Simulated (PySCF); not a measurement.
# (Cl)2Zr(OSiH2)2O: geometry, NMR shifts and electronic excitations

What NMR shifts and electronic excitations should (Cl)2Zr(OSiH2)2O show?

The runs use PySCF 2.14.0, with density-fitted response routines of our own; the level of theory stands in each step. All values are computed, except where a source is named. Atoms count from 0, in the outputs and in this text.

**1. The starting structure**

12 atoms, charge 0, multiplicity 1; geometry from: GFN1-xTB. The atoms were then displaced at random by about 0.03 Å, so the start is not that level's minimum.

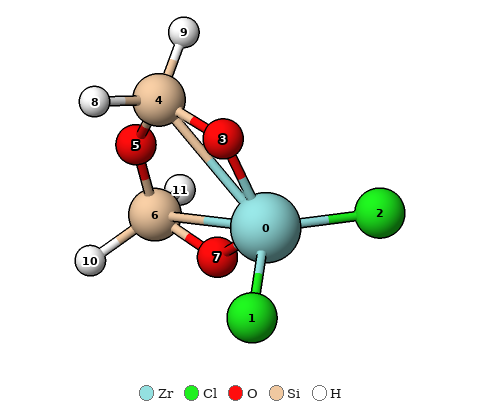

As it starts; zirconium light teal, chlorine green, oxygen red, silicon light orange, hydrogen white, atoms numbered.

**2. Optimising the geometry at PBE0-D3(BJ)/def2-SVP**

What the job is given:

```
{"job": {"xc": "PBE0", "basis": "def2-SVP", "d3": "d3bj", "grid": 1, "maxiter": 40, "shake": 0.03, "kind": "geom"}, "charge": 0, "multiplicity": 1}
Zr     0.213000    -1.528860     0.870550
Cl    -0.398060    -1.864450     3.057990
Cl     0.889130    -3.438750    -0.037220
O      1.632640    -0.141070     0.777160
Si     1.379540     1.224740    -0.075700
O     -0.142780     1.264430    -0.741780
Si    -1.536380     0.411060    -0.922470
O     -1.385020    -0.950710    -0.090970
H      1.442210     2.372140     0.937850
H      2.342390     1.247280    -1.093900
H     -2.641260     1.218040    -0.321540
H     -1.679940     0.103400    -2.308980
```

Run with:

```console
$ OMP_NUM_THREADS=1 python probes_run.py task.json out
```

One launch serves the whole session: the jobs run in the order shown.

Log:

```text
step   0  E = -1773.53838311  max force = 0.041886
step   1  E = -1773.55884006  max force = 0.015547
step   2  E = -1773.56182171  max force = 0.014655
step   3  E = -1773.56393697  max force = 0.009200
step   4  E = -1773.56443083  max force = 0.007088
step   5  E = -1773.56480514  max force = 0.002309
step   6  E = -1773.56485220  max force = 0.001169
step   7  E = -1773.56485080  max force = 0.001350
step   8  E = -1773.56483996  max force = 0.001394
step   9  E = -1773.56484615  max force = 0.000758
step  10  E = -1773.56484572  max force = 0.000474
step  11  E = -1773.56484476  max force = 0.000410
step  12  E = -1773.56484426  max force = 0.000439
step  13  E = -1773.56484404  max force = 0.000448
step  14  E = -1773.56484392  max force = 0.000452
step  15  E = -1773.56484379  max force = 0.000455
step  16  E = -1773.56484367  max force = 0.000458
step  17  E = -1773.56484355  max force = 0.000460
step  18  E = -1773.56484341  max force = 0.000462
step  19  E = -1773.56484328  max force = 0.000464
step  20  E = -1773.56484315  max force = 0.000465
step  21  E = -1773.56484302  max force = 0.000466
step  22  E = -1773.56484287  max force = 0.000466
step  23  E = -1773.56484274  max force = 0.000469
step  24  E = -1773.56484260  max force = 0.000469
step  25  E = -1773.56484246  max force = 0.000470
step  26  E = -1773.56484232  max force = 0.000471
step  27  E = -1773.56484218  max force = 0.000471
step  28  E = -1773.56484205  max force = 0.000472
step  29  E = -1773.56484189  max force = 0.000472
step  30  E = -1773.56484174  max force = 0.000472
step  31  E = -1773.56484160  max force = 0.000474
step  32  E = -1773.56484145  max force = 0.000474
step  33  E = -1773.56484130  max force = 0.000474
step  34  E = -1773.56484115  max force = 0.000475
step  35  E = -1773.56484101  max force = 0.000475
step  36  E = -1773.56484087  max force = 0.000475
step  37  E = -1773.56484072  max force = 0.000476
step  38  E = -1773.56484056  max force = 0.000476
step  39  E = -1773.56484041  max force = 0.000476
step  40  E = -1773.56484028  max force = 0.000476
optimisation not converged
```

It took 29 min on 1 thread of Intel Xeon at 2.50GHz, shared host; peak memory 0.76 GiB.

The steps of the relaxation: (not every step is listed)

```csv
step,energy from step 0 (eV),largest force component (eV/Å)
0,0.0000,2.1539
1,-0.5567,0.7995
2,-0.6378,0.7536
3,-0.6954,0.4731
4,-0.7088,0.3645
5,-0.7190,0.1187
6,-0.7203,0.0601
7,-0.7202,0.0694
8,-0.7199,0.0717
10,-0.7201,0.0244
12,-0.7200,0.0226
14,-0.7200,0.0232
16,-0.7200,0.0236
18,-0.7200,0.0238
20,-0.7200,0.0239
22,-0.7200,0.0240
24,-0.7200,0.0241
26,-0.7200,0.0242
28,-0.7200,0.0243
30,-0.7200,0.0243
32,-0.7200,0.0244
34,-0.7200,0.0244
35,-0.7200,0.0244
36,-0.7200,0.0244
37,-0.7199,0.0245
38,-0.7199,0.0245
39,-0.7199,0.0245
40,-0.7199,0.0245
```

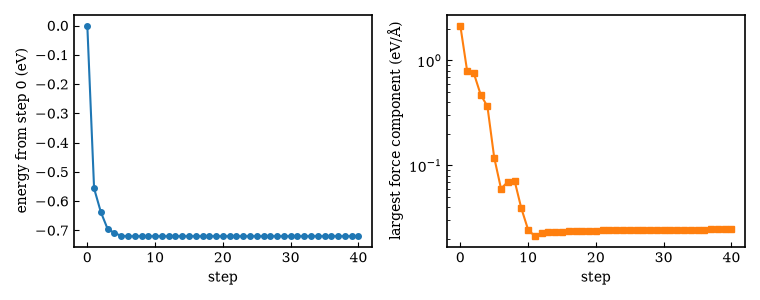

Energy and force, step by step.

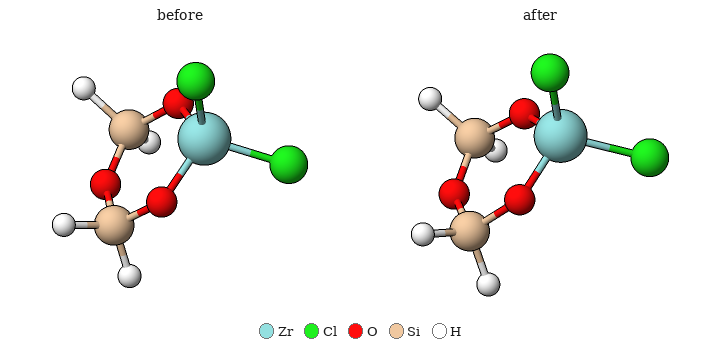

The geometry before (left) and after (right).

Close pairs (by a distance rule), those that changed most:

```csv
bond,before (Å),after (Å),change (Å)
Zr0–Si4,3.137,3.331,+0.194
Zr0–Si6,3.168,3.332,+0.164
Zr0–Cl2,2.220,2.354,+0.133
Si4–H9,1.402,1.484,+0.083
Si6–O7,1.603,1.676,+0.074
Zr0–O3,1.987,1.921,-0.067
Zr0–Cl1,2.296,2.362,+0.067
Si6–H11,1.427,1.484,+0.057
```

The final coordinates are the input of the step that follows.

The optimisation stopped before it met its thresholds, so this geometry is not quite a stationary point, and what follows inherits that.

```csv
at the end point,value
point group (found at 0.08 Å tolerance),Cs
"rotational constants (GHz, main isotopes)","1.003, 0.512, 0.482"
dipole moment (D),2.36
```

**3. Shielding tensors: PBE0/def2-TZVP+pcSseg-1**

What the job is given:

```
{"job": {"kind": "nmr", "xc": "PBE0", "basis": {"default": "pcSseg-1", "Zr": "def2-TZVP"}}, "charge": 0, "multiplicity": 1}
Zr     0.310203    -1.596271     1.031765
Cl    -0.218200    -1.852401     3.320080
Cl     1.315049    -3.472325     0.026799
O      1.403899    -0.047107     0.726119
Si     1.246200     1.376391    -0.144286
O     -0.259454     1.346050    -0.842939
Si    -1.568593     0.329065    -0.934632
O     -1.201473    -1.016774    -0.004953
H      1.338950     2.528622     0.785626
H      2.283998     1.413663    -1.204505
H     -2.761988     1.002622    -0.365537
H     -1.773121    -0.094285    -2.342548
```

Method: GIAO PBE0/pcSseg-1 Zr:def2-TZVP NMR shielding, scalar relativity only through core potentials, gas phase.

Log:

```text
coarse grid: 59096 points
cycle   1  E = -1773.3532726026  dE = -4.198e+00  |g| = 1.798e+00  |ddm| = 5.341e+00
cycle   2  E = -1772.1580226110  dE =  1.195e+00  |g| = 2.895e+00  |ddm| = 4.435e+00
cycle   3  E = -1774.0631695489  dE = -1.905e+00  |g| = 5.477e-01  |ddm| = 3.230e+00
cycle   4  E = -1774.0805985870  dE = -1.743e-02  |g| = 4.785e-01  |ddm| = 6.631e-01
cycle   5  E = -1774.1269739529  dE = -4.638e-02  |g| = 2.849e-02  |ddm| = 2.917e-01
cycle   6  E = -1774.1271302756  dE = -1.563e-04  |g| = 8.285e-03  |ddm| = 3.678e-02
cycle   7  E = -1774.1271399199  dE = -9.644e-06  |g| = 4.738e-03  |ddm| = 1.019e-02
cycle   8  E = -1774.1271439992  dE = -4.079e-06  |g| = 1.259e-03  |ddm| = 4.168e-03
final grid: 116864 points
cycle   9  E = -1774.1270872518  dE =  3.195e-07  |g| = 2.029e-03  |ddm| = 3.172e-03
cycle  10  E = -1774.1270855219  dE =  1.730e-06  |g| = 3.561e-03  |ddm| = 3.886e-03
cycle  11  E = -1774.1270880709  dE = -2.549e-06  |g| = 2.679e-04  |ddm| = 2.481e-03
cycle  12  E = -1774.1270880833  dE = -1.241e-08  |g| = 7.668e-05  |ddm| = 1.978e-04
cycle  13  E = -1774.1270880845  dE = -1.155e-09  |g| = 7.383e-06  |ddm| = 5.718e-05
cycle  14  E = -1774.1270880845  dE = -7.731e-12  |g| = 2.297e-06  |ddm| = 8.428e-06
converged SCF energy = -1774.1270880845

GIAO shielding tensors (ppm)
atom      isotropic    diamagn.    paramagn.     s11        s22        s33       span
  0 Zr         nan         nan         nan        nan        nan        nan        nan
  1 Cl     529.268    1149.868    -620.600    278.664    292.053   1017.087    738.423
  2 Cl     524.462    1149.929    -625.467    277.773    280.202   1015.411    737.638
  3 O      -10.735     402.432    -413.167   -183.942   -113.795    265.532    449.474
  4 Si     385.127     878.767    -493.640    362.121    385.110    408.149     46.028
  5 O      249.276     401.341    -152.065    182.303    222.418    343.108    160.805
  6 Si     385.126     878.751    -493.626    362.037    385.331    408.010     45.973
  7 O       -9.608     402.447    -412.055   -181.083   -113.512    265.772    446.855
  8 H       26.176      27.990      -1.814     23.058     23.689     31.781      8.723
  9 H       26.159      28.062      -1.903     23.072     23.683     31.720      8.648
 10 H       26.173      27.989      -1.816     23.060     23.683     31.777      8.717
 11 H       26.154      28.053      -1.899     23.073     23.674     31.716      8.643
```

It took 2.5 min on 1 thread of Intel Xeon at 2.50GHz, shared host; peak memory 1.2 GiB.

The references, computed at this level on geometries of the same kind, shield at (ppm): 1H TMS 31.27, 29Si TMS 352.0, 17O H2O 334.6, 35Cl HCl 943. Their shielding less the atom's gives the shift. The references are single molecules in the gas phase, so shifts against H2O, NH3, PH3, H3PO4 or CFCl3 are not on the usual liquid scales and can be off by tens of ppm. Atoms listed in one row are averaged.

```csv
atoms,environment,σ (ppm),δ (ppm)
"H8, H9, H10, H11",,26.17,5.10
"Cl1, Cl2",chlorine bonded to Zr,527,416
"O3, O7","oxygen bonded to Si, Zr",-10.2,344.7
O5,oxygen bonded to 2 Si,249.3,85.3
"Si4, Si6",,385.1,-33.1
```

Atoms past Kr carry core potentials, so their printed shieldings have no meaning and are left out of the table.

The run also stored atomic charges by several schemes (e):

```csv
atoms,Mulliken,ESP fit
Zr0,1.38,1.07
"Cl1, Cl2",-0.36,-0.29
"O3, O7",-0.76,-0.52
"Si4, Si6",1.04,0.76
O5,-0.77,-0.53
```

Mulliken charges:

```csv
atom,value (e)
Zr0,1.38
Cl1,-0.36
Cl2,-0.35
O3,-0.76
Si4,1.04
O5,-0.77
Si6,1.04
O7,-0.76
H8,-0.11
H9,-0.11
H10,-0.11
H11,-0.11
```

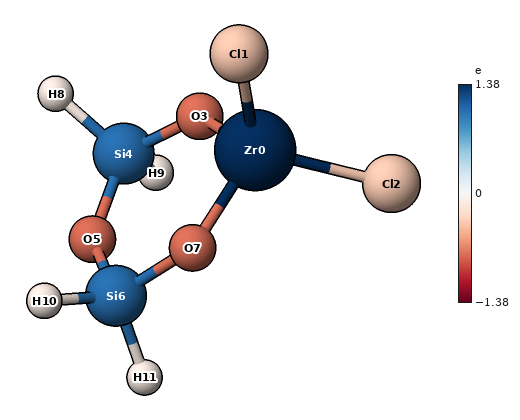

Mulliken charges, as colours on the atoms.

Mayer bond orders: Zr0–Cl1 1.04, Zr0–Cl2 1.05, Zr0–O3 1.02, Zr0–O7 1.02, O3–Si4 0.87, Si4–O5 0.90, O5–Si6 0.90, Si6–O7 0.87.

With diffuse functions Mulliken charges and Mayer bond orders lose their meaning; the other schemes are steadier.

Orbitals, density, ELF and potential are computed afterwards from the orbital file.

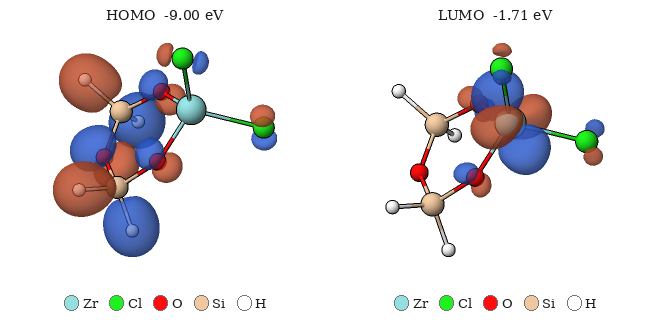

PBE0/def2-TZVP+pcSseg-1 orbitals near the gap, drawn at the value that encloses 70 % of each; the two colours are the two signs.

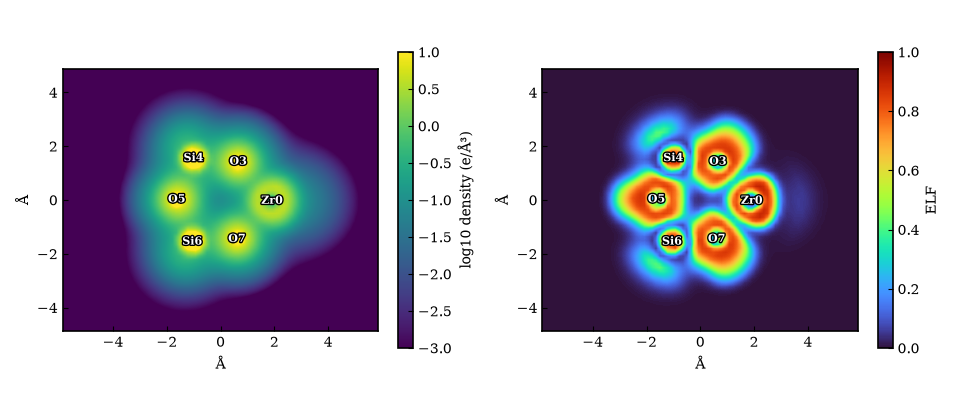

Density (left) and ELF (right) in a plane through or near 6 of the atoms.

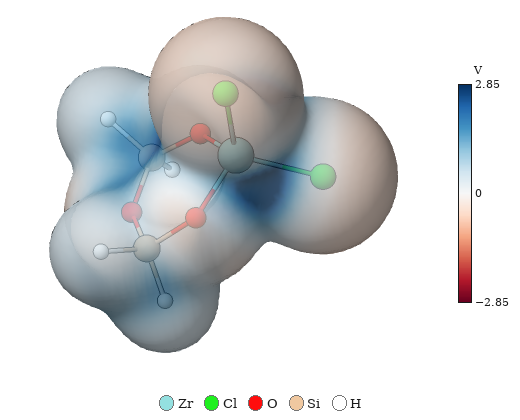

Electrostatic potential on the surface of density 0.002 e/bohr³; red is low, blue high. It runs from -0.47 V near Cl1 to 2.85 V near Zr0.

(Part 1 of 2 ends here.)
